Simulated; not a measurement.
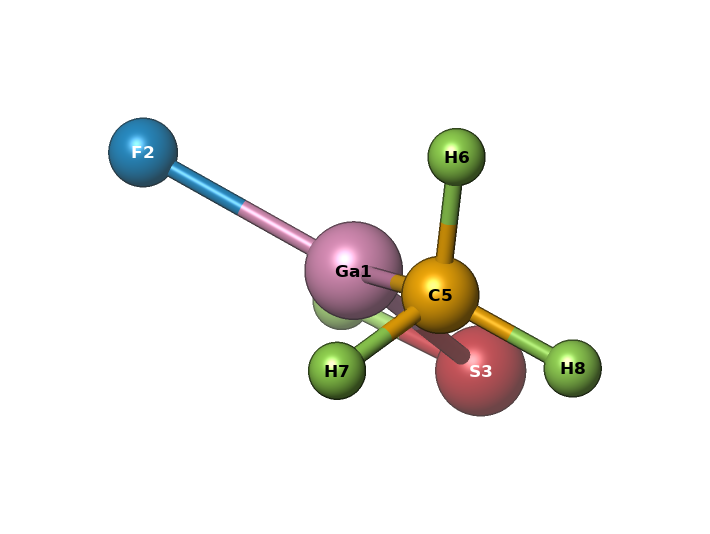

Ga1 lies behind C5. The molecule seen a little off the C5–Ga1 bond, C5 in front. Atoms fade into the background with distance from the viewer. Computed geometry: PBE0-D4/def2-TZVP optimisation.

Q: What is the torsion angle H6–C5–Ga1–S3? The sign is positive where the front bond must turn clockwise to cover the back bond.

A: 122°, anticlinal.

Timing: the PBE0-D4/def2-TZVP run behind this (8 atoms in its input) took 36 s of wall time on 4 threads (processor not recorded). The program was a development build.
